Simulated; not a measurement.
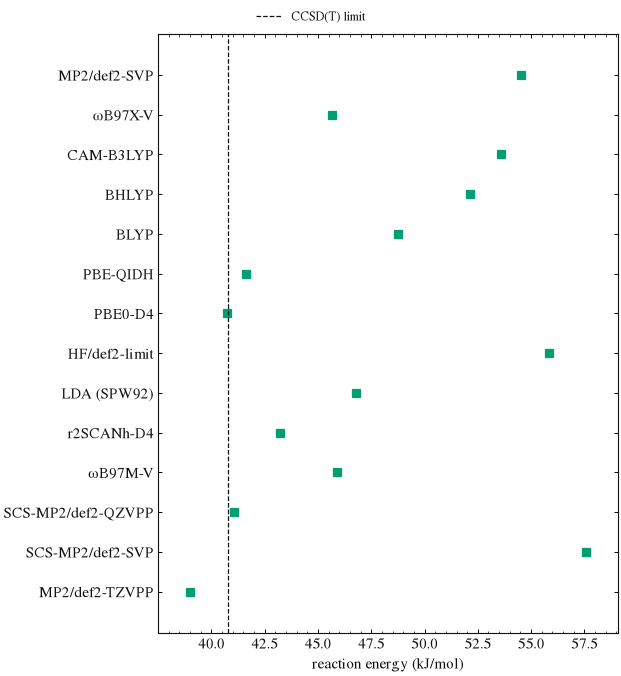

Electronic reaction energy of C₂H₆BBrO (CCB(O)Br) + HCl (Cl) → C₂H₅BBrCl (CCB(Cl)Br) + H₂O (O) (SMILES in brackets) at several levels (functionals in def2-TZVPP unless a basis is named), isolated molecules at PBE0-D4 triple-zeta geometries, minima by their frequencies, no zero-point or thermal terms. The line is frozen-core CCSD(T) at the basis limit (MP2 extrapolated from triple and quadruple zeta, plus CCSD(T) less MP2 in a smaller set). PBE-QIDH holds a correlation term that converges slowly with the basis, so part of the distance to the limit is basis error. No dispersion term is added to CAM-B3LYP, BHLYP, BLYP and PBE-QIDH. The distance of MP2/def2-SVP, SCS-MP2/def2-QZVPP, SCS-MP2/def2-SVP and MP2/def2-TZVPP to the limit includes basis error. The limit lies 4.6 kJ/mol from CCSD(T)/def2-TZVPP, so the line itself is uncertain by a part of that.

Question: Which level comes closest to the line (CCSD(T) limit), and which misses most?

Answer: Closest PBE0-D4 (40.8 kJ/mol), against 40.8 kJ/mol; farthest SCS-MP2/def2-SVP (57.6 kJ/mol).

Question: Give the values.

Answer:
```csv
level,kJ/mol,less CCSD(T) limit
MP2/def2-SVP,54.5,13.7
ωB97X-V,45.7,4.9
CAM-B3LYP,53.6,12.8
BHLYP,52.1,11.3
BLYP,48.8,8.0
PBE-QIDH,41.6,0.8
PBE0-D4,40.8,0.0
HF/def2-limit,55.8,15.0
LDA (SPW92),46.8,6.0
r2SCANh-D4,43.2,2.4
ωB97M-V,45.9,5.1
SCS-MP2/def2-QZVPP,41.1,0.3
SCS-MP2/def2-SVP,57.6,16.8
MP2/def2-TZVPP,39.0,−1.8
CCSD(T) limit,40.8,0.0
```

Caveats: no scalar relativity up to krypton; outer-core shells are correlated without core-valence functions, which makes the correlated values less sure; one conformer of each flexible molecule.
